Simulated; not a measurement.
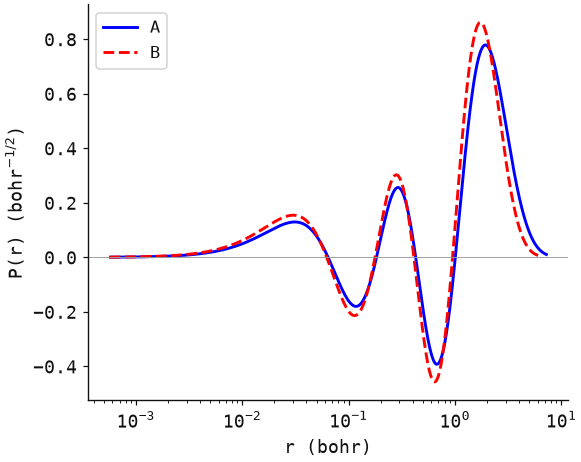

Two nuclei with the same 86 electrons, [Rn], were computed: Ac³⁺; Fr⁺. All numbers are computed, not measured: scalar-relativistic Kohn-Sham, PBE, spin-polarised, spherical densities, finite nucleus (the in-house radial solver).

The plot shows P(r) = r R(r) of the 6p down orbital in both runs (large components where relativistic).

### Assign A and B.

A is Fr⁺ (⟨r⟩ = 2.24 bohr, eigenvalue −17.4 eV); B is Ac³⁺ (⟨r⟩ = 1.92 bohr, eigenvalue −41.2 eV). The larger nuclear charge pulls the orbital in.

Of two timed runs behind this, the shorter needed 0.3 s of wall time and the longer 0.34 s, on one thread (processor not recorded).
